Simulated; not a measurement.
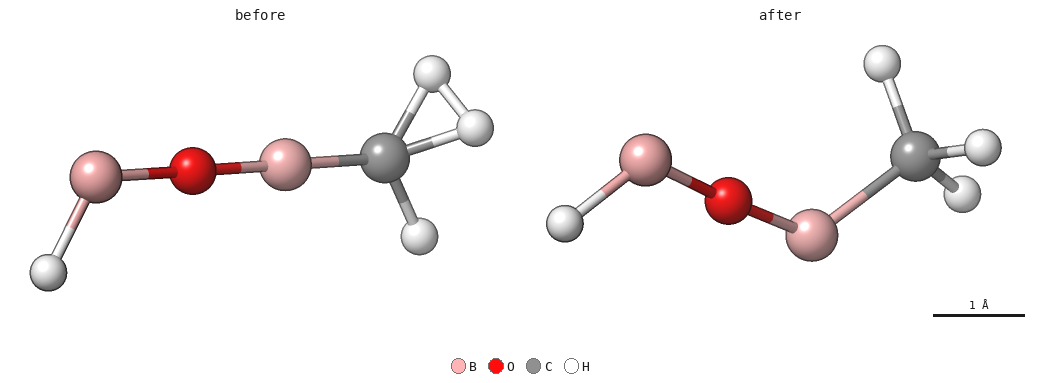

The structure of CH₄B₂O before (left) and after (right) a relaxation, at one scale.

The picture is a ball-and-stick view, seen at a tilt.



These are results of RKS PBE-D4/def2-SVP, not measurements. Settings: force threshold 0.03 eV/Å; at most 250 steps.

> Describe what moved and what it gained.

A B atom moves most after the best rigid fit: 0.82 Å. By element the largest moves are B 0.82 Å, H 0.78 Å, O 0.41 Å, C 0.12 Å. Some distances before and after: H–H 0.813 → 1.790 Å, B–C 1.386 → 1.552 Å, C–H 1.060 → 1.115 Å, B–O 1.290 → 1.323 Å. Bond angles that change, for instance: H–C–H 44.6° → 106.8°, O–B–C 180.0° → 126.6°, B–C–H 135.5° → 106.0°. Over 10 accepted moves (11 points after the start) the energy falls by 364.4 kJ/mol. The largest force component goes from 6 to 0.015 eV/Å. The line search rejected the trial step at point 9 of the run, counted from 0.

The run behind this (8 atoms in its input) took 7 s of wall time on 2 threads of Intel Xeon 6975P-C. Command: `dft run in.yaml --threads 2 --pin off --events-out ev --progress --plain --max-ram 4352MiB`. The host was shared with other jobs. The program was a development build.
